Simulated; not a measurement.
```cif
data_structure
_symmetry_space_group_name_H-M 'P 1'
_symmetry_Int_Tables_number 1
_cell_length_a 4.5255
_cell_length_b 4.5255
_cell_length_c 4.5255
_cell_angle_alpha 90.000
_cell_angle_beta 90.000
_cell_angle_gamma 90.000
_cell_volume 92.68
loop_
_atom_site_label
_atom_site_type_symbol
_atom_site_fract_x
_atom_site_fract_y
_atom_site_fract_z
_atom_site_occupancy
Mg1 Mg 0.00000 0.00000 0.00000 1
Si1 Si 0.50000 0.50000 0.50000 1
S1 S 0.50000 0.50000 0.00000 1
S2 S 0.50000 0.00000 0.50000 1
S3 S 0.00000 0.50000 0.50000 1
```

Space group Pm-3m; started from the cubic perovskite prototype, which need not be the ambient phase.

These are results of DFT, r2SCAN+rVV10, plane waves, PAW, not measurements.

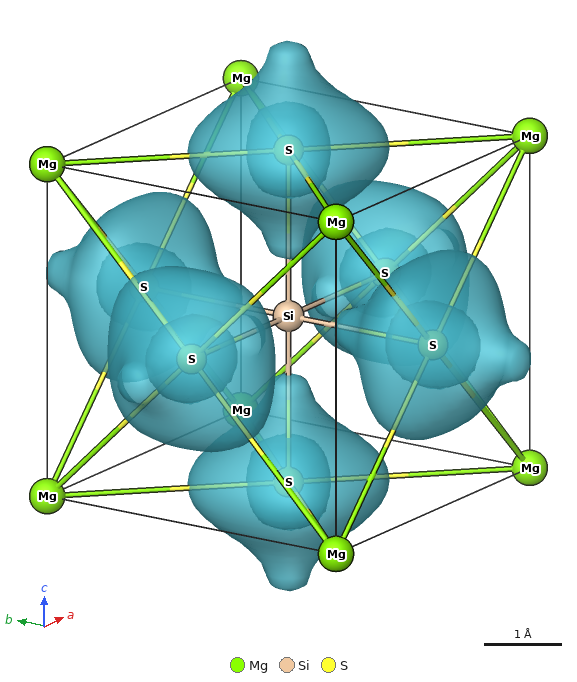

MgSiS3. Isosurface of the ELF at 0.75 (cyan), seen at an oblique angle. Core shells and regions of very low density are left out. Sticks mark near contacts.

In a PAW calculation such maps are meaningful between the atoms, not at the nuclei.

Describe the localisation domains.

The ELF exceeds this value in three regions wrapped around S (the valence shell of each), counted in one cell of 5 atoms. Regions shared between cells count once.

Values along some short contacts:
Si–S (2.26 Å): the ELF peaks at about 0.85 between the atoms. Mg–S (3.20 Å): the ELF peaks at about 0.90 in the valence shell of S, 0.9 Å from its nucleus, and is about 0.50 at the midpoint.

The r2SCAN+rVV10 single point behind this (5 atoms in its input) took 6 s (wall time) on 2 threads of Arm Neoverse V2, with a peak memory of 0.66 GiB. Launch command: `dft run input.yaml --threads 2 --pin off --max-ram 2211MiB --backend cpu --events-out ev --progress --plain --runs-dir out`. The host was shared with other jobs. The program was a development build.
